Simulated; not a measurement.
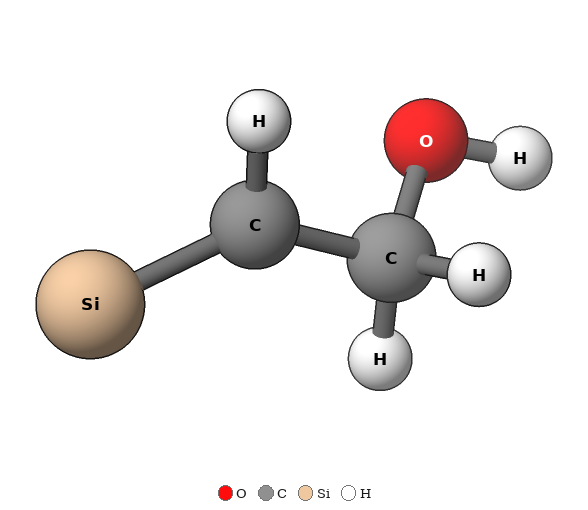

The geometry was computed by an optimisation with PBE0-D4/def2-TZVP. No frequency run is at hand to confirm it as a minimum. Level of theory: RKS PBE0-D4/def2-TZVPP.

Computed properties:

The species is C₂H₄OSi.
- HOMO energy (Kohn–Sham orbital): −6.38 eV
- LUMO energy (Kohn–Sham orbital): −2.56 eV
- HOMO–LUMO gap: 3.81 eV
- dispersion correction: −12.4 kJ/mol

Timing: the PBE0-D4/def2-TZVPP run behind this (8 atoms in its input) took 7.5 s (wall time) on 2 threads of Arm Neoverse V1. The host was shared with other jobs. The program was a development build.
